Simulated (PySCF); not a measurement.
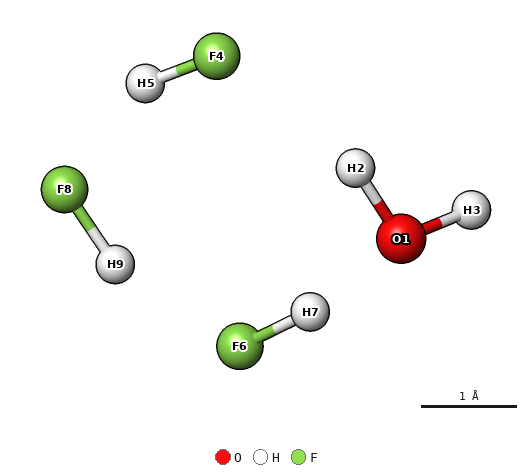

**Figure 1.** The starting structure (ball-and-stick view, seen at a tilt; atoms are numbered from 1 in the order of the input). Bond lengths as drawn: F–H 0.92 to 1.00 Å and H–O 0.94 to 0.98 Å.

Geometry relaxation, with input and output: H$_{5}$OF$_{3}$

The run: geometry relaxation of H$_{5}$OF$_{3}$, SMILES O.F.F.F. Method and program: PBE0-D3(BJ)/def2-TZVPD geometry optimisation, gas phase (PySCF 2.14.0).

**The program's output**
```
step   0  E = -377.61435969  max force = 0.027042
step   1  E = -377.61984479  max force = 0.005224
step   2  E = -377.61444250  max force = 0.021461
step   3  E = -377.61984583  max force = 0.007048
step   4  E = -377.62061075  max force = 0.001868
step   5  E = -377.62056779  max force = 0.002687
step   6  E = -377.62081584  max force = 0.001254
step   7  E = -377.62086509  max force = 0.000777
step   8  E = -377.62088333  max force = 0.001183
step   9  E = -377.62090135  max force = 0.000271
step  10  E = -377.62090360  max force = 0.000272
optimisation converged
```

**Trajectory as extended XYZ (Å, eV, eV/Å), 11 frames, from step=0 to step=10**
```
9
Properties=species:S:1:pos:R:3:forces:R:3 step=0 energy=-10275.41011
O     0.2479    0.5108   -0.3593   -1.2743   1.0716  -1.3905
H     0.6835   -0.1062    0.2031    0.7744  -1.1935   0.6497
H    -0.1875    0.0364   -1.0930    0.4298   0.1892   0.7157
F     2.3180   -1.0191    0.5582   -1.2315  -0.9111   0.5300
H     3.1289   -0.6341    0.3630    1.0022   0.8690  -0.4660
F     2.1245    1.8308   -1.1569   -0.1349   0.2758  -0.0436
H     1.2929    1.3834   -0.8391    0.3875  -0.1436  -0.0701
F     4.0603    0.5509   -0.2933    0.2805   0.3273  -0.1422
H     3.4976    1.2183   -0.6919   -0.2337  -0.4848   0.2171
9
Properties=species:S:1:pos:R:3:forces:R:3 step=1 energy=-10275.55936
O     0.3090    0.5062   -0.3571    0.1694   0.0466   0.2371
H     0.7967   -0.1884    0.1201    0.0535  -0.0695   0.0224
H    -0.2186    0.0595   -1.0194   -0.1188  -0.0794  -0.1818
F     2.3615   -1.0972    0.6264   -0.1659   0.0779  -0.0205
H     3.0559   -0.5255    0.3285    0.2304  -0.0332   0.0072
F     2.1334    1.8994   -1.1766    0.0374  -0.1635   0.1204
H     1.3536    1.3644   -0.8696   -0.0060   0.1351  -0.1234
F     4.0522    0.5816   -0.2995   -0.2686  -0.1034   0.0630
H     3.3700    1.1500   -0.6644    0.0686   0.1895  -0.1243
9
Properties=species:S:1:pos:R:3:forces:R:3 step=2 energy=-10275.41236
O     0.3396    0.4814   -0.3266   -0.4331   0.1779  -0.3193
H     0.8141   -0.2384    0.1264    0.3123   0.0891  -0.0665
H    -0.2023    0.0712   -1.0084   -0.0163  -0.0151   0.1163
F     2.3225   -1.0264    0.5988   -0.1877  -0.5910   0.3329
H     3.1215   -0.5779    0.3507   -0.2244   0.3828  -0.2063
F     2.1799    1.8474   -1.1344   -0.4198   0.7468  -0.5305
H     1.3201    1.4046   -0.9131    0.3925  -0.4241   0.4328
F     3.9255    0.5415   -0.2751    1.1036  -0.0270   0.0361
H     3.4143    1.2255   -0.7140   -0.5271  -0.3394   0.2044
9
Properties=species:S:1:pos:R:3:forces:R:3 step=3 energy=-10275.55939
O     0.3248    0.4938   -0.3413   -0.1835   0.0737  -0.1255
H     0.8062   -0.2133    0.1242    0.1892  -0.0002  -0.0270
H    -0.2117    0.0653   -1.0154    0.0027   0.0027   0.0539
F     2.3403   -1.0631    0.6133   -0.1575  -0.2183   0.1338
H     3.0904   -0.5504    0.3389    0.0101   0.1932  -0.1092
F     2.1574    1.8739   -1.1558   -0.1163   0.2772  -0.1961
H     1.3360    1.3840   -0.8911    0.1613  -0.1789   0.1783
F     3.9910    0.5595   -0.2860    0.3624  -0.0804   0.0540
H     3.3901    1.1898   -0.6904   -0.2685  -0.0689   0.0379
9
Properties=species:S:1:pos:R:3:forces:R:3 step=4 energy=-10275.58021
O     0.3244    0.4953   -0.3457   -0.0036   0.0148  -0.0174
H     0.8251   -0.2048    0.1126    0.0710  -0.0367  -0.0118
H    -0.2182    0.0597   -1.0105    0.0360   0.0202   0.0298
F     2.3364   -1.0672    0.6195   -0.0731  -0.0904   0.0561
H     3.0797   -0.5466    0.3349    0.0002   0.0887  -0.0412
F     2.1424    1.8998   -1.1741    0.0391  -0.0069   0.0038
H     1.3590    1.3687   -0.8752   -0.0329   0.0182  -0.0156
F     4.0031    0.5610   -0.2868    0.0592  -0.0119  -0.0018
H     3.3765    1.1750   -0.6820   -0.0961   0.0037  -0.0020
9
Properties=species:S:1:pos:R:3:forces:R:3 step=5 energy=-10275.57904
O     0.3495    0.4936   -0.3412   -0.0516   0.0125  -0.0330
H     0.8593   -0.2131    0.0985    0.0530  -0.0325   0.0129
H    -0.2057    0.0668   -1.0003    0.0046   0.0029   0.0166
F     2.3367   -1.0856    0.6335   -0.0112   0.0899  -0.0512
H     3.0467   -0.5282    0.3276    0.0896  -0.0574   0.0390
F     2.1537    1.8930   -1.1702    0.0009   0.0835  -0.0516
H     1.3519    1.3815   -0.8846    0.0072  -0.0650   0.0582
F     4.0121    0.5713   -0.2978   -0.1182  -0.1382   0.0800
H     3.3482    1.1607   -0.6726    0.0259   0.1043  -0.0709
9
Properties=species:S:1:pos:R:3:forces:R:3 step=6 energy=-10275.58579
O     0.3538    0.4924   -0.3413   -0.0189   0.0026  -0.0075
H     0.8702   -0.2135    0.0933    0.0387  -0.0338   0.0174
H    -0.2054    0.0652   -0.9967    0.0132   0.0118   0.0068
F     2.3320   -1.0769    0.6289   -0.0425  -0.0067   0.0054
H     3.0559   -0.5323    0.3318    0.0445   0.0024  -0.0005
F     2.1480    1.9024   -1.1767    0.0645   0.0476  -0.0190
H     1.3596    1.3766   -0.8783   -0.0485  -0.0253   0.0073
F     3.9904    0.5568   -0.2907   -0.0237  -0.0350   0.0224
H     3.3530    1.1683   -0.6780   -0.0275   0.0364  -0.0323
9
Properties=species:S:1:pos:R:3:forces:R:3 step=7 energy=-10275.58713
O     0.3670    0.4871   -0.3353    0.0143   0.0345  -0.0400
H     0.8904   -0.2218    0.0886    0.0188  -0.0131   0.0105
H    -0.1985    0.0660   -0.9890    0.0110   0.0031   0.0100
F     2.3234   -1.0747    0.6299    0.0038  -0.0341   0.0162
H     3.0554   -0.5372    0.3353   -0.0069   0.0115  -0.0028
F     2.1512    1.9149   -1.1805    0.0017  -0.0177  -0.0007
H     1.3668    1.3795   -0.8821   -0.0297   0.0078   0.0140
F     3.9731    0.5525   -0.2885    0.0034  -0.0196   0.0024
H     3.3422    1.1682   -0.6831   -0.0164   0.0276  -0.0095
9
Properties=species:S:1:pos:R:3:forces:R:3 step=8 energy=-10275.58763
O     0.3886    0.4889   -0.3375   -0.0015  -0.0146   0.0223
H     0.9195   -0.2210    0.0788   -0.0175  -0.0017   0.0137
H    -0.1854    0.0691   -0.9841    0.0067   0.0035  -0.0078
F     2.3221   -1.0848    0.6363    0.0055  -0.0106   0.0048
H     3.0474   -0.5375    0.3382   -0.0161  -0.0122   0.0004
F     2.1493    1.9193   -1.1862    0.0608   0.0442  -0.0080
H     1.3661    1.3849   -0.8770   -0.0390  -0.0187  -0.0168
F     3.9517    0.5444   -0.2889    0.0284   0.0231  -0.0107
H     3.3330    1.1733   -0.6866   -0.0275  -0.0130   0.0021
9
Properties=species:S:1:pos:R:3:forces:R:3 step=9 energy=-10275.58812
O     0.3864    0.4892   -0.3359    0.0126  -0.0022   0.0039
H     0.9126   -0.2212    0.0852   -0.0098   0.0076   0.0009
H    -0.1837    0.0694   -0.9861    0.0001  -0.0058  -0.0032
F     2.3240   -1.0886    0.6374    0.0096   0.0037  -0.0020
H     3.0476   -0.5402    0.3384   -0.0107  -0.0139   0.0027
F     2.1507    1.9224   -1.1849    0.0093   0.0070  -0.0041
H     1.3661    1.3856   -0.8818   -0.0048   0.0007   0.0050
F     3.9550    0.5475   -0.2910    0.0007   0.0065  -0.0044
H     3.3310    1.1726   -0.6862   -0.0069  -0.0036   0.0011
9
Properties=species:S:1:pos:R:3:forces:R:3 step=10 energy=-10275.58818
O     0.3882    0.4896   -0.3365    0.0059   0.0013   0.0070
H     0.9123   -0.2199    0.0886   -0.0039   0.0081  -0.0033
H    -0.1797    0.0679   -0.9874    0.0028  -0.0023  -0.0020
F     2.3239   -1.0911    0.6387    0.0123   0.0032  -0.0028
H     3.0479   -0.5445    0.3382   -0.0099  -0.0052   0.0020
F     2.1518    1.9244   -1.1861   -0.0140   0.0014   0.0052
H     1.3669    1.3886   -0.8805    0.0062   0.0001  -0.0064
F     3.9534    0.5492   -0.2927   -0.0013  -0.0102   0.0036
H     3.3269    1.1725   -0.6868    0.0019   0.0036  -0.0033
```

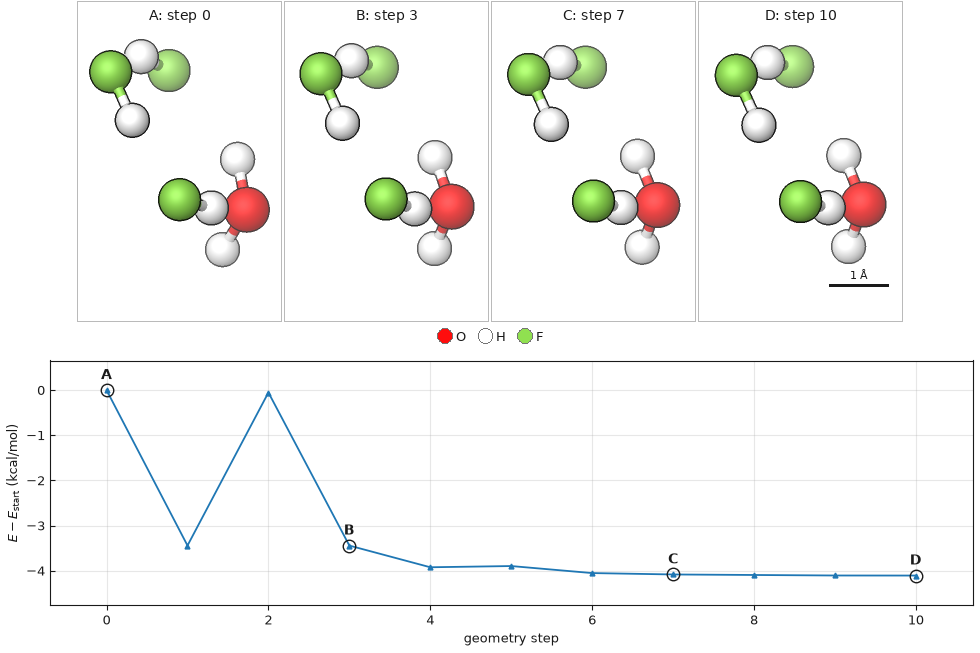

**Figure 2.** Frames of the relaxation (ball-and-stick view, seen at a tilt) above the curves, on which the letters mark them (steps are counted from 0).

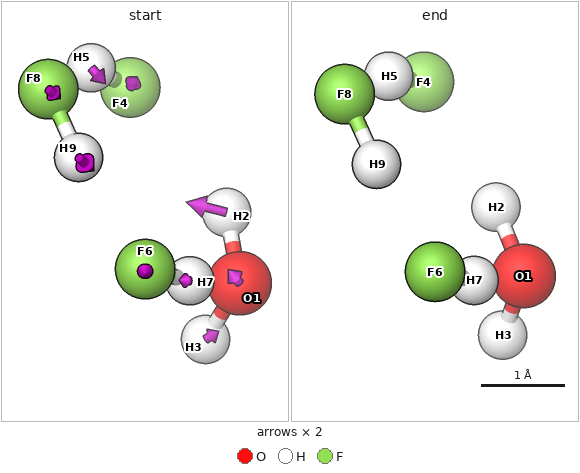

**Figure 3.** Before (left) and after (right) the relaxation, at one scale (ball-and-stick view, seen at a tilt). The pink arrows give the displacements, magnified 2 times. The energy falls by 4.11 kcal/mol in 10 geometry steps. Largest force component: 1.4 eV/Å at the start, 0.014 eV/Å at the end. H2 moves most after the best rigid fit: 0.26 Å. By element the largest moves are H 0.26 Å, O 0.13 Å, F 0.12 Å. Distances before and after: O1–H2 0.942 → 0.979 Å, F4–H5 0.919 → 0.956 Å, O1–H3 0.976 → 0.961 Å, F8–H9 0.960 → 0.968 Å. Among the angles that change: H2–O1–H3 109.7° → 107.0°. (Atoms are counted from 1 in the order of the input.)

This output came from the following input.

**Input**
```
{"job": {"xc": "PBE0", "basis": "def2-TZVPD", "d3": "d3bj", "grid": 2, "kind": "geom", "shake": 0.01}, "charge": 0, "multiplicity": 1, "parts": [{"atoms": "0-2", "charge": 0, "multiplicity": 1}, {"atoms": "3-4", "charge": 0, "multiplicity": 1}, {"atoms": "5-6", "charge": 0, "multiplicity": 1}, {"atoms": "7-8", "charge": 0, "multiplicity": 1}]}
O      0.247905     0.510749    -0.359254
H      0.683529    -0.106181     0.203063
H     -0.187470     0.036392    -1.092986
F      2.317973    -1.019074     0.558164
H      3.128855    -0.634150     0.363038
F      2.124487     1.830823    -1.156902
H      1.292884     1.383433    -0.839091
F      4.060291     0.550927    -0.293260
H      3.497632     1.218265    -0.691900
```

The first line tells a small driver script what to run in PySCF; the rest is the geometry in Å.

Run as:
```bash
OMP_NUM_THREADS=1 python <driver script> task.json out
```

**Summary**

| quantity | value |
| --- | --- |
| outcome | converged |
| total energy | −377.620904 hartree |
| dipole moment | 2.75 D |
| point group | C1 |
| hardware | 1 CPU thread, shared host |
| wall time | 3.3 min |
| peak memory | 0.71 GiB |

Hardware: one thread of Arm Neoverse N1. The machine was shared with other jobs.
